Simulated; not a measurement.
# Photoemission of the MXene Sc2C1 with OH ends, part 3 of 4

What would XPS and angle-resolved spectra of the MXene Sc2C1 with OH ends look like?

DFT, PBE, plane-wave PAW, default files, scalar-relativistic (the session's first sound run).

So far, ionisation potential, upper face (eV): step 2 (relaxing the atoms) 1.59.

### Step 3. Bands by layer (continued)

Table of broadened DOS, unweighted empty DOS by E, zero at the valence-band maximum; read off at these points:

| E (eV) | broadened DOS, unweighted empty DOS (states/eV/cell) |
| --- | --- |
| -0.50 | 5.2e-5 |
| -0.25 | 0.00271 |
| 0.00 | 0.0540 |
| 0.25 | 0.459 |
| 0.50 | 1.91 |
| 0.75 | 4.33 |
| 1.00 | 6.56 |
| 1.25 | 7.74 |
| 1.50 | 7.91 |
| 1.75 | 9.22 |
| 2.00 | 10.5 |
| 2.25 | 11.5 |
| 2.50 | 14.2 |

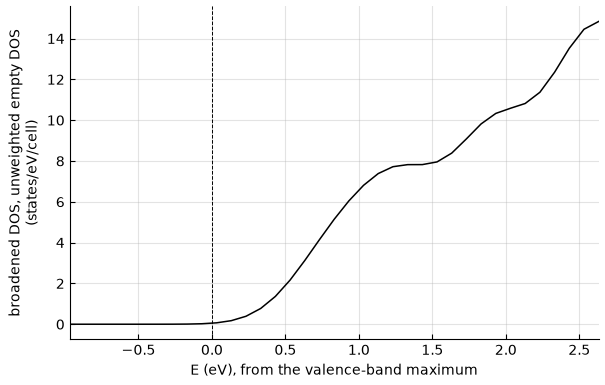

Broadened DOS, unweighted empty DOS against E.

The spectra weight each projected shell by its atomic cross section (Dirac–Hartree–Slater) and angular factor, for unpolarised light with the analyser at 60° from the beam. Broadening, on top of any smearing of the DOS itself: a Gaussian of 0.45 eV and a Lorentzian of 0.05 eV plus 0.03 times the binding energy (full widths), Fermi edge at 77 K. Each atom is damped by exp[−depth/(λ cos θ)], θ = 45° from the normal, λ from the universal curve. Curves are cut 10 eV under the photon energy, above any shell that the free atom's threshold puts out of reach, or at the lower edge of the window: 11.2 eV at 21.2 eV, 29.4 eV at 150 eV, 29.4 eV at 1253.6 eV, 29.4 eV at 1486.7 eV and 29.4 eV at 5950 eV. A star in tables and legends marks shells that hold the states left over by the projection (0.5 % of the filled ones), a stand-in for orbitals that the files don't project on. Dipole terms alone, which is rough above 3 keV; no background, satellites or final-state effects.

How the area divides among the shells (%):

```
shell  21.2 eV  150 eV  1253.6 eV  1486.7 eV  5950 eV
 H 1s      2.8     0.2        0.0        0.0      0.0
 O 2s      0.0    12.9       14.7       15.1     21.1
 O 2p     57.1    25.4        3.3        2.8      1.0
Sc 4s      0.1     0.2        0.7        0.8      2.5
Sc 3p      0.0    47.5       78.0       78.1     72.7
Sc 3d     20.2     9.6        1.0        0.9      0.2
 C 2s      1.6     2.4        2.0        2.0      2.4
 C 2p     18.1     1.6        0.2        0.1      0.0
```

Cross sections used, in Mb an electron:

| shell | 21.2 eV | 150 eV | 1253.6 eV | 1486.7 eV | 5950 eV |
| --- | --- | --- | --- | --- | --- |
| H 1s | 1.9 | 0.0055 | 5.4e-6 | 3.0e-6 | 2.7e-8 |
| O 2s | - | 0.15 | 0.0015 | 9.4e-4 | 1.8e-5 |
| O 2p | 2.7 | 0.098 | 1.2e-4 | 6.3e-5 | 3.1e-7 |
| Sc 4s | 0.085 | 0.012 | 2.8e-4 | 2.0e-4 | 8.6e-6 |
| Sc 3p | - | 0.17 | 0.0024 | 0.0015 | 2.0e-5 |
| Sc 3d | 3.1 | 0.12 | 1.1e-4 | 5.7e-5 | 1.7e-7 |
| C 2s | 0.58 | 0.084 | 5.0e-4 | 3.1e-4 | 5.1e-6 |
| C 2p | 2.7 | 0.024 | 1.9e-5 | 9.8e-6 | 4.0e-8 |

Regions along c: top from 12.4 to 18.4 Å, middle from 9.5 to 12.4 Å. The top region's edge passes close to a layer, so the weights are only a guide.

States with weight above 0.08 nearest the zero at K of the zone, within the window kept, -7.7 to 3.0 eV (levels that the program groups as degenerate share a row):

```csv
E (eV),"weight, total","weight, top","weight, middle"
-4.97,1.00,0.48,0.05
-4.96,1.00,0.48,0.05
-4.62,2.00,0.96,0.09
-1.83,2.00,0.12,1.76
-0.97,1.00,0.07,0.86
2.98,1.00,0.20,0.61
```

States with weight above 0.08 nearest the zero at Γ of the zone, within the window kept, -7.7 to 3.0 eV (levels that the program groups as degenerate share a row):

```csv
E (eV),"weight, total","weight, top","weight, middle"
-4.03,2.00,0.91,0.18
-3.92,2.00,0.95,0.09
-1.82,1.00,0.12,0.75
0.00,2.00,0.15,1.69
0.46,1.00,0.46,0.01
0.61,1.00,0.45,0.05
1.68,1.00,0.09,0.01
2.38,1.00,0.23,0.02
2.52,1.00,0.19,0.62
2.58,2.00,0.30,1.39
```

States with weight above 0.08 nearest the zero at M of the zone, within the window kept, -7.7 to 3.0 eV (levels that the program groups as degenerate share a row):

| E (eV) | weight, total | weight, top | weight, middle |
| --- | --- | --- | --- |
| -5.38 | 1.00 | 0.45 | 0.10 |
| -5.15 | 1.00 | 0.48 | 0.04 |
| -4.13 | 1.00 | 0.48 | 0.05 |
| -4.10 | 1.00 | 0.48 | 0.03 |
| -2.29 | 1.00 | 0.07 | 0.87 |
| -0.97 | 1.00 | 0.08 | 0.83 |
| -0.42 | 1.00 | 0.07 | 0.87 |
| 0.79 | 1.00 | 0.16 | 0.69 |

The largest force component on a free atom is 0.004 eV/Å, so the atoms are at rest for these settings too.

### Step 4. Core holes

One site of each element is chosen, so the run gives levels and no shifts between sites. Each chosen atom gets a core hole in a self-consistent pass of its own.

input.yaml reads:

```yaml
crystal:
  lattice:
    - [6.6085257111, 0.0, 0.0]
    - [-3.3042628555, 5.7231511473, 0.0]
    - [0.0, 0.0, 21.86]
  atoms:
    - { symbol: H, position: [0.0, 0.0, 0.6585474669] }
    - { symbol: H, position: [0.0, 0.5, 0.6585474669] }
    - { symbol: H, position: [0.5, 0.0, 0.6585474669] }
    - { symbol: H, position: [0.5, 0.5, 0.6585474669] }
    - { symbol: O, position: [0.0, 0.0, 0.6142843258] }
    - { symbol: O, position: [0.0, 0.5, 0.6142843258] }
    - { symbol: O, position: [0.5, 0.0, 0.6142843258] }
    - { symbol: O, position: [0.5, 0.5, 0.6142843258] }
    - { symbol: Sc, position: [0.3333333333, 0.6666666667, 0.5577610717] }
    - { symbol: Sc, position: [0.3333333333, 0.1666666667, 0.5577610717] }
    - { symbol: Sc, position: [0.8333333333, 0.6666666667, 0.5577610717] }
    - { symbol: Sc, position: [0.8333333333, 0.1666666667, 0.5577610717] }
    - { symbol: C, position: [0.1666666667, 0.3333333333, 0.5] }
    - { symbol: C, position: [0.1666666667, 0.8333333333, 0.5] }
    - { symbol: C, position: [0.6666666667, 0.3333333333, 0.5] }
    - { symbol: C, position: [0.6666666667, 0.8333333333, 0.5] }
    - { symbol: Sc, position: [0.0, 0.0, 0.4422389283] }
    - { symbol: Sc, position: [0.0, 0.5, 0.4422389283] }
    - { symbol: Sc, position: [0.5, 0.0, 0.4422389283] }
    - { symbol: Sc, position: [0.5, 0.5, 0.4422389283] }
    - { symbol: O, position: [0.3333333333, 0.6666666667, 0.3857156742] }
    - { symbol: O, position: [0.3333333333, 0.1666666667, 0.3857156742] }
    - { symbol: O, position: [0.8333333333, 0.6666666667, 0.3857156742] }
    - { symbol: O, position: [0.8333333333, 0.1666666667, 0.3857156742] }
    - { symbol: H, position: [0.3333333333, 0.6666666667, 0.3414525331] }
    - { symbol: H, position: [0.3333333333, 0.1666666667, 0.3414525331] }
    - { symbol: H, position: [0.8333333333, 0.6666666667, 0.3414525331] }
    - { symbol: H, position: [0.8333333333, 0.1666666667, 0.3414525331] }
kpoints:
  mp_grid: { grid: [6, 6, 1] }
scf:
  occupations: { method: fermi_dirac, width: 0.05 }
  n_extra_bands: 20
hamiltonian:
  xc: pbe
  pseudopotentials: { kind: paw }
output:
  forces: true
  write_potential: true
  volumetric_format: []
  core_levels:
    shells: { C: "1s", Sc: "2p", O: "1s" }
    counted_from: conduction_bottom
    add_spin: false
```

Launch:

```
$ dft run input.yaml --threads 4 --pin off --max-ram 14336MiB --backend cpu --events-out ev --progress --plain --runs-dir out
```

Numbers of over 12 decimals in the logs are rounded to 6 here.

What it wrote:

```text
[...]
Crystal: 28 atoms, lattice volume = 826.780 Å³
Basis set: ecut = 420 eV, 16105 PW (Γ), exchange–correlation on 90×90×300 points (8 copies of the dense FFT grid, shifted against one another)
Bands: 100, of which v1, the nominal top of the filled ones, is band 80 counted from 1 (79 counted from 0)
Symmetry: 48 space group operations
[...]
k-points: 7 of 36
[...]
SCF iter   1: F=—  HF=-22779.251851 eV  |F-HF|=—  |Δ(HF+E_count)|=         —  Δρ=2.51e-3  dr2=2.32e-1  ethr=1.77e-3  ⟨swp⟩=16.4  Hψ=4214  notcnv=0  defer=11
[...]
SCF iter   8: F=-22779.194050 eV  HF=-22779.194050 eV  |F-HF|=1.63e-7  |Δ(HF+E_count)|=   9.57e-7  Δρ=2.87e-6  dr2=4.89e-8  ethr=6.25e-11  ⟨swp⟩=35.4  Hψ=7428  notcnv=0
SCF 1 converged in 8 iterations: F = -22779.194050 eV  dr2 = 4.89e-8
[...]
── core hole 1/3: 1s of O 4 ──
── 1s of O 4: 531.242 eV over the cell without the hole, in 23 iterations ──
── core hole 2/3: 2p of Sc 8 ──
── 2p of Sc 8: 398.569 eV over the cell without the hole, in 22 iterations ──
── core hole 3/3: 1s of C 12 ──
── 1s of C 12: 280.630 eV over the cell without the hole, in 23 iterations ──
SCF converged after 8 iterations
Free energy (F): -22779.194050 eV
[...]
Internal energy: -22779.193210 eV  (E = F + TS)
E sigma→0 (E₀):  -22779.193630 eV
Entropy (-TS):   -0.000840 eV (-0.030 meV/atom)
Fermi energy:    2.257732 eV
[...]
--- Forces (eV/Å), atoms counted from 1 ---
  atom   1  H      0.00000000     0.00000000    -0.00430155
  atom   2  H      0.00000000     0.00000000    -0.00430155
  atom   3  H      0.00000000     0.00000000    -0.00430155
  atom   4  H      0.00000000     0.00000000    -0.00430155
  atom   5  O      0.00000000     0.00000000     0.00159536
  atom   6  O      0.00000000     0.00000000     0.00159536
  atom   7  O      0.00000000     0.00000000     0.00159536
  atom   8  O      0.00000000     0.00000000     0.00159536
  atom   9  Sc    -0.00000000    -0.00000000     0.00103295
  atom  10  Sc    -0.00000000    -0.00000000     0.00103295
  atom  11  Sc    -0.00000000    -0.00000000     0.00103295
  atom  12  Sc    -0.00000000    -0.00000000     0.00103295
  atom  13  C     -0.00000000     0.00000000     0.00000000
  atom  14  C      0.00000000    -0.00000000     0.00000000
  atom  15  C      0.00000000    -0.00000000     0.00000000
  atom  16  C     -0.00000000    -0.00000000     0.00000000
  atom  17  Sc     0.00000000     0.00000000    -0.00103295
  atom  18  Sc     0.00000000     0.00000000    -0.00103295
  atom  19  Sc     0.00000000     0.00000000    -0.00103295
  atom  20  Sc     0.00000000     0.00000000    -0.00103295
  atom  21  O      0.00000000    -0.00000000    -0.00159536
  atom  22  O     -0.00000000    -0.00000000    -0.00159536
  atom  23  O     -0.00000000    -0.00000000    -0.00159536
  atom  24  O     -0.00000000    -0.00000000    -0.00159536
  atom  25  H     -0.00000000    -0.00000000     0.00430155
  atom  26  H     -0.00000000    -0.00000000     0.00430155
  atom  27  H     -0.00000000    -0.00000000     0.00430155
  atom  28  H     -0.00000000    -0.00000000     0.00430155
  max |Σ_I F_I| component: 9.85e-18 eV/Å
--- Band table (eV; the first three rows and the last of 7) ---
  k-point 0: bands = [... 76 lower, 1.5841, 1.5841, 2.0009, 2.0009, 2.4591, 2.6154, 2.7914, 2.7914, ... 16 higher]
  k-point 1: bands = [... 76 lower, 1.3147, 1.5906, 1.6924, 1.9393, 2.6215, 2.7014, 2.8811, 3.1360, ... 16 higher]
  k-point 2: bands = [... 76 lower, 1.0121, 1.1035, 1.6189, 1.8075, 2.9638, 2.9956, 3.1324, 3.8034, ... 16 higher]
  k-point 6: bands = [... 76 lower, 1.0285, 1.2949, 1.2949, 1.2949, 3.7098, 3.7098, 3.7098, 3.8736, ... 16 higher]
--- Core levels from the conduction bottom, as differences alone (as output.core_levels.counted_from types it; a hole's nearest image at 6.6 Å) ---
  the holes have no spin, as output.core_levels.add_spin types it
  atom         alike  shell      binding/eV   shift/eV difference/eV images/eV   SCF
  O 4              8     1s               –     +0.000       531.242         –    23
  Sc 8             8     2p               –     +0.000       398.569         –    22
  C 12             4     1s               –     +0.000       280.630         –    23
  the dataset of O with a 1s hole: scattering error 0.001 eV (0.001 eV in the local channel); free atom: scalar-relativistic, large and small components
  the dataset of Sc with a 2p hole: scattering error 0.004 eV; free atom: scalar-relativistic, large and small components
  the two lines of Sc's 2p: 2p1/2 +3.005 eV and 2p3/2 -1.503 eV off its levels, 1 : 2 in strength
  the dataset of C with a 1s hole: scattering error 0.003 eV (0.001 eV in the local channel); free atom: scalar-relativistic, large and small components
```

Run time: 1.9 min. Hardware: 4 threads of Arm Neoverse V2, shared host; peak memory 2.5 GiB.

Levels are total-energy differences with one electron taken from the core. The electron stays in the lowest empty state, so these are excitation energies, not binding energies. The hole's nearest image is 6.6 Å away, and the holes carry no spin, so absolute levels are rough.

```csv
atom,region,shell,level (eV),shift (eV),j lines (eV),doubts
O5,layer 2,1s,531.24,-,-,-
Sc9,layer 3,2p,398.57,-,401.57 / 397.07,-
C13,inner group,1s,280.63,-,-,-
```

Levels of p, d and f shells are means over their two j lines, weighted by degeneracy; the splitting comes from the atom's own solve. 

(Continued in part 4 of 4.)

[Logs are printed without paths, hosts, clocks, repeated set-up lines and the standing remarks that a program may print on its own settings, such as how far it seeks lower states.]

[Hosts, paths, dates, database ids (printed as entryN), source tags and the programs' standing remarks are cut or masked in the printed files.]

[Maps of the electrostatic potential energy from the program leave out the sawtooth potential of an applied field or a dipole correction, so their vacuum need not be flat; work functions include it.]
